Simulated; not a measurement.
Molecular dynamics, with input and output: LuTa$_{2}$Bi$_{2}$CIO$_{4}$ (part 1 of 3)

System: LuTa$_{2}$Bi$_{2}$CIO$_{4}$ (interface cell, 11 atoms in the cell).
Method: DFT with PBEsol, PAW plane waves, no spin polarisation.

The structure is a generated stack of layers. Figures and captions count atoms from 1; the log counts them from 0 in places.

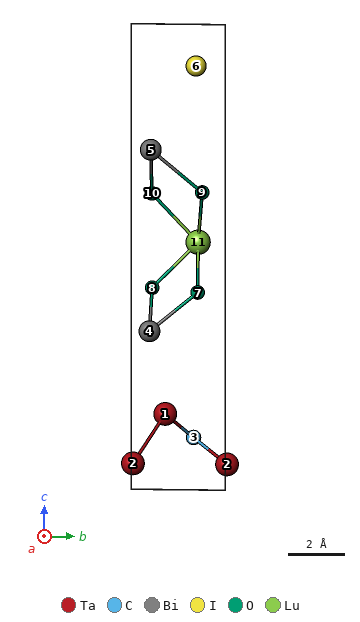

Fig. 1: The starting structure (ball-and-stick view of the cell of the calculation, along the a axis; atoms are numbered from 1 in the order of the input).

## Input file
```yaml
crystal:
  lattice:
    - [3.489111, -0.023312, -0.036612]
    - [-0.798422, 3.424514, -0.01003]
    - [-0.17395, -0.091843, 16.913379]
  atoms:
    - { symbol: Ta, position: [0.490814, 0.362756, 0.162509] }
    - { symbol: Ta, position: [0.815889, 0.019413, 0.055538] }
    - { symbol: C, position: [0.156108, 0.663086, 0.112565] }
    - { symbol: Bi, position: [0.597345, 0.195196, 0.339757] }
    - { symbol: Bi, position: [0.650984, 0.209301, 0.729642] }
    - { symbol: I, position: [0.100076, 0.690621, 0.910607] }
    - { symbol: O, position: [0.60121, 0.707282, 0.424093] }
    - { symbol: O, position: [0.138566, 0.223411, 0.433334] }
    - { symbol: O, position: [0.598645, 0.755365, 0.639086] }
    - { symbol: O, position: [0.119852, 0.220531, 0.635885] }
    - { symbol: Lu, position: [0.102635, 0.712037, 0.532151] }
kpoints:
  mp_grid: { grid: [4, 4, 1] }
magnetization:
  spin_polarized: false
scf:
  occupations: { method: gaussian, width: 0.1 }
hamiltonian:
  pseudopotentials: { kind: paw }
  xc: pbesol
basis:
  ecutwfc: 420
md:
  timestep: 1.5
  n_steps: 20
  ensemble: nve
  temperature: 300.0
  initial_velocities: maxwell_boltzmann
  seed: 838513
```

Command:
```bash
dft run input.yaml --threads 2 --pin off --max-ram 2560MiB --backend cpu --events-out ev --progress --plain --runs-dir out
```

## Output
```
Warning: md: disabling space-group detection — thermal motion breaks the input geometry's symmetry, so no spatial operation reduces the k-mesh or symmetrises the density; time reversal is kept, so that k and −k are solved as one point where they differ and the mesh holds both, and exact exchange and, on two spinor components, a DFT+U term hold to it where the run has them: on two components no moment then forms, and a state that bears one, which a typed moment (crystal.atoms[].spin; refused beside efield: under a hybrid functional) reaches, can lie lower, under hf by electronvolts; crystal.symmetry.detect: false (a key that needs symmetry detection or time reversal refuses this as the deck is read) with time_reversal: false beside it drops time reversal too
Engine: dft, aarch64-unknown-linux-gnu
Pseudopotentials: kind: paw
Pseudopotential: Ta, paw, valence charge 13, recommended cutoff 420 eV (normal), Ta.paw
Pseudopotential: C, paw, valence charge 4, recommended cutoff 420 eV (normal), C.paw
Pseudopotential: Bi, paw, valence charge 15, recommended cutoff 420 eV (normal), Bi.paw
Pseudopotential: I, paw, valence charge 17, recommended cutoff 420 eV (normal), I.paw
Pseudopotential: O, paw, valence charge 6, recommended cutoff 420 eV (normal), O.paw
Pseudopotential: Lu, paw, valence charge 25, recommended cutoff 420 eV (normal), Lu.paw
Functional definition: PBEsol
  exchange = pbesol_x
  correlation = pbesol_c
Crystal: 11 atoms, lattice volume = 201.747 Å³
Basis set: ecut = 420 eV, 3929 PW (Γ), exchange–correlation on 48×48×240 points (8 copies of the dense FFT grid, shifted against one another)
Bands: 76, of which v1, the nominal top of the filled ones, is band 63 counted from 1 (62 counted from 0)
Symmetry: 1 space group operations
k-points: 10 of 16 (time reversal used)
Non-local potential: Ta, projectors of the file, l = 0: 3, l = 1: 2, l = 2: 2, l = 3: 1
Non-local potential: C, projectors of the file, l = 0: 2, l = 1: 2, l = 2: 1
Non-local potential: Bi, projectors of the file, l = 0: 2, l = 1: 2, l = 2: 2, l = 3: 2
Non-local potential: I, projectors of the file, l = 0: 2, l = 1: 2, l = 2: 2, l = 3: 2
Non-local potential: O, projectors of the file, l = 0: 2, l = 1: 2, l = 2: 1
Non-local potential: Lu, projectors of the file, l = 0: 3, l = 1: 2, l = 2: 2, l = 3: 3
PAW form: soft (Blöchl's): semilocal exchange-correlation on the pseudo side does not see the compensation charge
PAW frozen core: Ta, regenerated for the run's functional, and the local potential with it (the file was generated under x = pbe(κ = 0.804, μ = 0.2195149727645171), c = pbe(β = 0.06672455060314922))
PAW frozen core: C, regenerated for the run's functional, and the local potential with it (the file was generated under x = pbe(κ = 0.804, μ = 0.2195149727645171), c = pbe(β = 0.06672455060314922))
PAW frozen core: Bi, regenerated for the run's functional, and the local potential with it (the file was generated under x = pbe(κ = 0.804, μ = 0.2195149727645171), c = pbe(β = 0.06672455060314922))
PAW frozen core: I, regenerated for the run's functional, and the local potential with it (the file was generated under x = pbe(κ = 0.804, μ = 0.2195149727645171), c = pbe(β = 0.06672455060314922))
PAW frozen core: O, regenerated for the run's functional, and the local potential with it (the file was generated under x = pbe(κ = 0.804, μ = 0.2195149727645171), c = pbe(β = 0.06672455060314922))
PAW frozen core: Lu, regenerated for the run's functional, and the local potential with it (the file was generated under x = pbe(κ = 0.804, μ = 0.2195149727645171), c = pbe(β = 0.06672455060314922))
PAW one-centre angular grid: Ta, 590 points (default); XC on 64 Gauss nodes
PAW one-centre angular grid: C, 110 points (default); XC on 64 Gauss nodes
PAW one-centre angular grid: Bi, 590 points (default); XC on 64 Gauss nodes
PAW one-centre angular grid: I, 590 points (default); XC on 64 Gauss nodes
PAW one-centre angular grid: O, 110 points (default); XC on 64 Gauss nodes
PAW one-centre angular grid: Lu, 590 points (default); XC on 64 Gauss nodes
Initial density: superposition of atomic densities (neutral atoms: chi_scale 0, normalization atom), corrected by the library's trained network
Initial wavefunctions: pseudopotential atomic-orbital guess
Functional: x = pbesol(κ = 0.804, μ = 0.12345679012345678), c = pbesol(β = 0.046)
SCF iter   1: F=—  HF=-68625.882290 eV  |F-HF|=—  |Δ(HF+E_count)|=         —  Δρ=1.45e-2  dr2=8.77e-1  ethr=1.77e-3  ⟨swp⟩=7.5  Hψ=3829  notcnv=0  defer=3
preconditioner: auto → Resta (q_TF=auto, 2.522 Å⁻¹)  ε∞=5.2  [insulator: Δε(μ)=0.120 eV  Ē_g=12.270 eV  σ=0.100 eV  W_gap=0.59  n_scr=58 (ndim 8)  ℏωp=25.1 eV  f_vac=0.001  D(μ)=4.45/eV (n_scr^D=28)  ε∞_Penn≈5.2]
SCF iter   2: F=—  HF=-68625.803656 eV  |F-HF|=—  |Δ(HF+E_count)|=   7.86e-2  Δρ=6.59e-3  dr2=2.10e-1  ethr=6.96e-4  ⟨swp⟩=1.9  Hψ=956  notcnv=0  defer=11
SCF iter   3: F=—  HF=-68625.790571 eV  |F-HF|=—  |Δ(HF+E_count)|=   1.31e-2  Δρ=1.79e-3  dr2=4.29e-2  ethr=1.67e-4  ⟨swp⟩=2.0  Hψ=954  notcnv=0  defer=11
SCF iter   4: F=—  HF=-68625.789008 eV  |F-HF|=—  |Δ(HF+E_count)|=   1.56e-3  Δρ=7.88e-4  dr2=1.86e-3  ethr=3.41e-5  ⟨swp⟩=2.0  Hψ=1054  notcnv=0  defer=11
SCF iter   5: F=—  HF=-68625.789030 eV  |F-HF|=—  |Δ(HF+E_count)|=   2.18e-5  Δρ=3.97e-4  dr2=5.06e-4  ethr=1.48e-6  ⟨swp⟩=2.9  Hψ=1383  notcnv=0  defer=16
SCF iter   6: F=—  HF=-68625.788920 eV  |F-HF|=—  |Δ(HF+E_count)|=   1.10e-4  Δρ=1.98e-4  dr2=1.24e-4  ethr=4.01e-7  ⟨swp⟩=3.0  Hψ=1714  notcnv=0  defer=52
SCF iter   7: F=—  HF=-68625.788858 eV  |F-HF|=—  |Δ(HF+E_count)|=   6.22e-5  Δρ=8.38e-5  dr2=1.43e-5  ethr=9.85e-8  ⟨swp⟩=3.0  Hψ=1536  notcnv=0  defer=52
SCF iter   8: F=—  HF=-68625.788846 eV  |F-HF|=—  |Δ(HF+E_count)|=   1.16e-5  Δρ=2.52e-5  dr2=1.78e-6  ethr=1.13e-8  ⟨swp⟩=2.0  Hψ=1310  notcnv=0  defer=52
SCF iter   9: F=—  HF=-68625.788939 eV  |F-HF|=—  |Δ(HF+E_count)|=   9.26e-5  Δρ=5.37e-6  dr2=1.01e-7  ethr=1.42e-9  ⟨swp⟩=2.0  Hψ=1075  notcnv=0  defer=52
SCF iter  10: F=—  HF=-68625.788939 eV  |F-HF|=—  |Δ(HF+E_count)|=   1.48e-8  Δρ=1.57e-6  dr2=1.38e-8  ethr=7.99e-11  ⟨swp⟩=2.0  Hψ=1313  notcnv=0  defer=52
SCF iter  11: F=-68625.788939 eV  HF=-68625.788939 eV  |F-HF|=3.20e-9  |Δ(HF+E_count)|=  4.37e-11  Δρ=5.72e-7  dr2=3.79e-9  ethr=8.73e-12  ⟨swp⟩=6.0  Hψ=3721  notcnv=0
SCF 1 converged in 11 iterations: F = -68625.788939 eV  dr2 = 3.79e-9
  greatest PAW one-centre occupation: 1.000 electrons in one spin orbital (limit 2), on the Ta atom at site 0 (counted from 0), in its partial waves of l = 0
md step     0: t =     0.00 fs  T =   300.0 K  F+E_penalty+E_count = -68625.78893878 eV  E_kin = 0.387780 eV  conserved = -68625.40115878 eV  (11 SCF iters)
Initial density: handed on by an earlier stage of this run
Initial wavefunctions: those handed on with the density
iter 1 solved again at ethr=3.45e-5 eV; its pass at ethr=3.10e-3 eV (dr2=4.35e-2 eV) is discarded
SCF iter   1: F=—  HF=-68625.867131 eV  |F-HF|=—  |Δ(HF+E_count)|=         —  Δρ=1.81e-3  dr2=4.12e-2  ethr=3.45e-5  ⟨swp⟩=1.8  Hψ=3579  notcnv=0
preconditioner: auto → Kerker (q_TF=auto, 2.522 Å⁻¹)  [metal: Δε(μ)=0.053 eV  Ē_g=12.296 eV  σ=0.100 eV  W_gap=0.29  n_scr=58 (ndim 8)  ℏωp=25.1 eV  f_vac=0.002  D(μ)=4.95/eV (n_scr^D=30)]
SCF iter   2: F=—  HF=-68625.865596 eV  |F-HF|=—  |Δ(HF+E_count)|=   1.53e-3  Δρ=9.97e-4  dr2=1.90e-2  ethr=3.27e-5  ⟨swp⟩=1.0  Hψ=760  notcnv=0
SCF iter   3: F=—  HF=-68625.864626 eV  |F-HF|=—  |Δ(HF+E_count)|=   9.70e-4  Δρ=2.38e-4  dr2=1.86e-3  ethr=1.51e-5  ⟨swp⟩=1.2  Hψ=762  notcnv=0
SCF iter   4: F=—  HF=-68625.864705 eV  |F-HF|=—  |Δ(HF+E_count)|=   7.89e-5  Δρ=2.87e-4  dr2=8.19e-4  ethr=1.48e-6  ⟨swp⟩=2.9  Hψ=1390  notcnv=0
SCF iter   5: F=—  HF=-68625.864448 eV  |F-HF|=—  |Δ(HF+E_count)|=   2.57e-4  Δρ=1.38e-4  dr2=2.44e-4  ethr=6.50e-7  ⟨swp⟩=2.1  Hψ=1247  notcnv=0
SCF iter   6: F=—  HF=-68625.864428 eV  |F-HF|=—  |Δ(HF+E_count)|=   2.05e-5  Δρ=6.10e-5  dr2=6.10e-5  ethr=1.93e-7  ⟨swp⟩=2.0  Hψ=1229  notcnv=0
SCF iter   7: F=—  HF=-68625.864388 eV  |F-HF|=—  |Δ(HF+E_count)|=   3.99e-5  Δρ=2.51e-5  dr2=1.14e-5  ethr=4.84e-8  ⟨swp⟩=2.0  Hψ=1299  notcnv=0
SCF iter   8: F=—  HF=-68625.864383 eV  |F-HF|=—  |Δ(HF+E_count)|=   4.61e-6  Δρ=1.23e-5  dr2=2.36e-6  ethr=9.02e-9  ⟨swp⟩=2.0  Hψ=1279  notcnv=0
SCF iter   9: F=—  HF=-68625.864476 eV  |F-HF|=—  |Δ(HF+E_count)|=   9.29e-5  Δρ=6.07e-6  dr2=3.26e-7  ethr=1.87e-9  ⟨swp⟩=2.1  Hψ=1257  notcnv=0
SCF iter  10: F=—  HF=-68625.864476 eV  |F-HF|=—  |Δ(HF+E_count)|=   4.26e-8  Δρ=3.07e-6  dr2=6.02e-8  ethr=2.59e-10  ⟨swp⟩=2.0  Hψ=1363  notcnv=0
SCF iter  11: F=—  HF=-68625.864476 eV  |F-HF|=—  |Δ(HF+E_count)|=   1.82e-8  Δρ=1.34e-6  dr2=1.11e-8  ethr=4.78e-11  ⟨swp⟩=2.2  Hψ=1376  notcnv=0
SCF iter  12: F=-68625.864476 eV  HF=-68625.864476 eV  |F-HF|=1.06e-9  |Δ(HF+E_count)|=  8.00e-10  Δρ=6.44e-7  dr2=1.62e-9  ethr=8.73e-12  ⟨swp⟩=5.9  Hψ=3552  notcnv=0
SCF 2 converged in 12 iterations: F = -68625.864476 eV  dr2 = 1.62e-9
md step     1: t =     1.50 fs  T =   357.8 K  F+E_penalty+E_count = -68625.86447625 eV  E_kin = 0.462536 eV  conserved = -68625.40194025 eV  (12 SCF iters)
[... from here on the SCF iterations and repeated set-up lines of each step are left out, up to the last step ...]
SCF 3 converged in 11 iterations: F = -68625.948883 eV  dr2 = 9.71e-9
md step     2: t =     3.00 fs  T =   422.6 K  F+E_penalty+E_count = -68625.94888287 eV  E_kin = 0.546193 eV  conserved = -68625.40269034 eV  (11 SCF iters)
SCF 4 converged in 10 iterations: F = -68626.030108 eV  dr2 = 7.95e-9
md step     3: t =     4.50 fs  T =   484.9 K  F+E_penalty+E_count = -68626.03010804 eV  E_kin = 0.626820 eV  conserved = -68625.40328812 eV  (10 SCF iters)
SCF 5 converged in 9 iterations: F = -68626.098474 eV  dr2 = 1.79e-9
md step     4: t =     6.00 fs  T =   537.5 K  F+E_penalty+E_count = -68626.09847440 eV  E_kin = 0.694815 eV  conserved = -68625.40365930 eV  (9 SCF iters)
SCF 6 converged in 5 iterations: F = -68626.147949 eV  dr2 = 2.20e-9
md step     5: t =     7.50 fs  T =   575.7 K  F+E_penalty+E_count = -68626.14794930 eV  E_kin = 0.744180 eV  conserved = -68625.40376924 eV  (5 SCF iters)
SCF 7 converged in 5 iterations: F = -68626.176753 eV  dr2 = 2.96e-9
md step     6: t =     9.00 fs  T =   598.1 K  F+E_penalty+E_count = -68626.17675279 eV  E_kin = 0.773139 eV  conserved = -68625.40361338 eV  (5 SCF iters)
SCF 8 converged in 6 iterations: F = -68626.187409 eV  dr2 = 2.88e-9
md step     7: t =    10.50 fs  T =   606.7 K  F+E_penalty+E_count = -68626.18740860 eV  E_kin = 0.784189 eV  conserved = -68625.40321953 eV  (6 SCF iters)
SCF 9 converged in 5 iterations: F = -68626.186224 eV  dr2 = 3.59e-9
md step     8: t =    12.00 fs  T =   606.2 K  F+E_penalty+E_count = -68626.18622402 eV  E_kin = 0.783564 eV  conserved = -68625.40266014 eV  (5 SCF iters)
SCF 10 converged in 6 iterations: F = -68626.182064 eV  dr2 = 4.18e-9
md step     9: t =    13.50 fs  T =   603.4 K  F+E_penalty+E_count = -68626.18206351 eV  E_kin = 0.780006 eV  conserved = -68625.40205712 eV  (6 SCF iters)
SCF 11 converged in 11 iterations: F = -68626.184407 eV  dr2 = 9.34e-9
md step    10: t =    15.00 fs  T =   605.6 K  F+E_penalty+E_count = -68626.18440673 eV  E_kin = 0.782848 eV  conserved = -68625.40155898 eV  (11 SCF iters)
SCF 12 converged in 4 iterations: F = -68626.201033 eV  dr2 = 7.34e-9
md step    11: t =    16.50 fs  T =   618.7 K  F+E_penalty+E_count = -68626.20103275 eV  E_kin = 0.799734 eV  conserved = -68625.40129896 eV  (4 SCF iters)
SCF 13 converged in 5 iterations: F = -68626.235954 eV  dr2 = 1.98e-9
md step    12: t =    18.00 fs  T =   645.7 K  F+E_penalty+E_count = -68626.23595393 eV  E_kin = 0.834598 eV  conserved = -68625.40135626 eV  (5 SCF iters)
SCF 14 converged in 8 iterations: F = -68626.288232 eV  dr2 = 4.73e-9
md step    13: t =    19.50 fs  T =   685.8 K  F+E_penalty+E_count = -68626.28823218 eV  E_kin = 0.886507 eV  conserved = -68625.40172486 eV  (8 SCF iters)
SCF 15 converged in 6 iterations: F = -68626.352106 eV  dr2 = 3.97e-9
md step    14: t =    21.00 fs  T =   734.8 K  F+E_penalty+E_count = -68626.35210623 eV  E_kin = 0.949796 eV  conserved = -68625.40230991 eV  (6 SCF iters)
SCF 16 converged in 5 iterations: F = -68626.418420 eV  dr2 = 7.56e-9
md step    15: t =    22.50 fs  T =   785.6 K  F+E_penalty+E_count = -68626.41842022 eV  E_kin = 1.015450 eV  conserved = -68625.40297001 eV  (5 SCF iters)
SCF 17 converged in 6 iterations: F = -68626.476780 eV  dr2 = 7.40e-9
md step    16: t =    24.00 fs  T =   830.3 K  F+E_penalty+E_count = -68626.47678013 eV  E_kin = 1.073213 eV  conserved = -68625.40356741 eV  (6 SCF iters)
SCF 18 converged in 6 iterations: F = -68626.517696 eV  dr2 = 2.92e-9
md step    17: t =    25.50 fs  T =   861.6 K  F+E_penalty+E_count = -68626.51769606 eV  E_kin = 1.113694 eV  conserved = -68625.40400207 eV  (6 SCF iters)
SCF 19 converged in 5 iterations: F = -68626.534208 eV  dr2 = 6.79e-9
md step    18: t =    27.00 fs  T =   874.2 K  F+E_penalty+E_count = -68626.53420802 eV  E_kin = 1.129989 eV  conserved = -68625.40421888 eV  (5 SCF iters)
SCF 20 converged in 5 iterations: F = -68626.522834 eV  dr2 = 3.74e-9
md step    19: t =    28.50 fs  T =   865.4 K  F+E_penalty+E_count = -68626.52283442 eV  E_kin = 1.118636 eV  conserved = -68625.40419833 eV  (5 SCF iters)
iter 1 solved again at ethr=3.73e-4 eV; its pass at ethr=3.10e-3 eV (dr2=4.70e-1 eV) is discarded
```

The run behind this (11 atoms in its input) took 3.9 min (wall time) on 2 threads of Arm Neoverse N1. The host was shared, so the time is rough. The program was a development build.
